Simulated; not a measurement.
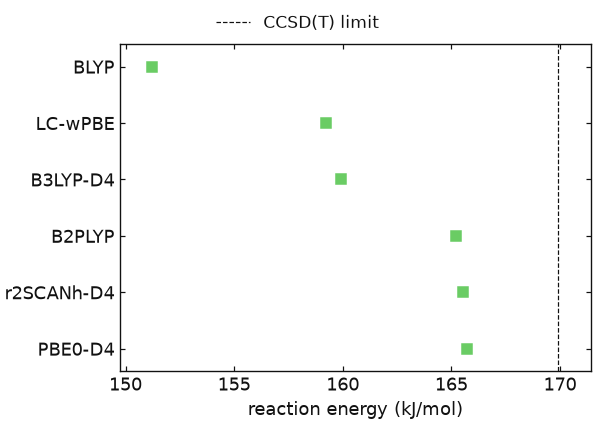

Electronic reaction energy of SnH₂IF ([F][SnH2][I]) + CHF₃ (FC(F)F) → CH₂F₄Sn ([F][SnH2][C](F)(F)F) + HI (I) (SMILES in brackets) at several levels (functionals in def2-TZVPP unless a basis is named), isolated molecules at PBE0-D4 triple-zeta geometries, minima by their frequencies, no zero-point or thermal terms. The line is frozen-core CCSD(T) at the basis limit (MP2 extrapolated from triple and quadruple zeta, plus CCSD(T) less MP2 in a smaller set). B2PLYP holds a correlation term that converges slowly with the basis, so part of the distance to the limit is basis error. No dispersion term is added to BLYP, LC-wPBE and B2PLYP. Core potentials past Kr. The limit lies 11.1 kJ/mol from CCSD(T)/def2-TZVPP, so the line itself is uncertain by a part of that.

**What range do the values span, the line included?**

From 151.2 kJ/mol (BLYP) to 169.9 kJ/mol (CCSD(T) limit).

**What do zero-point energy and temperature add?**

Zero-point change −18.8 kJ/mol; at 298.15 K and 1 bar the CCSD(T) limit plus thermal terms gives an enthalpy of reaction of 155.1 and a free energy of 155.8 kJ/mol (harmonic PBE0-D4 modes, ideal gas).

Known limits of this run: outer-core shells are correlated without core-valence functions, which makes the correlated values less sure; spin-orbit coupling is left out, and with Sn and I it can shift these values.
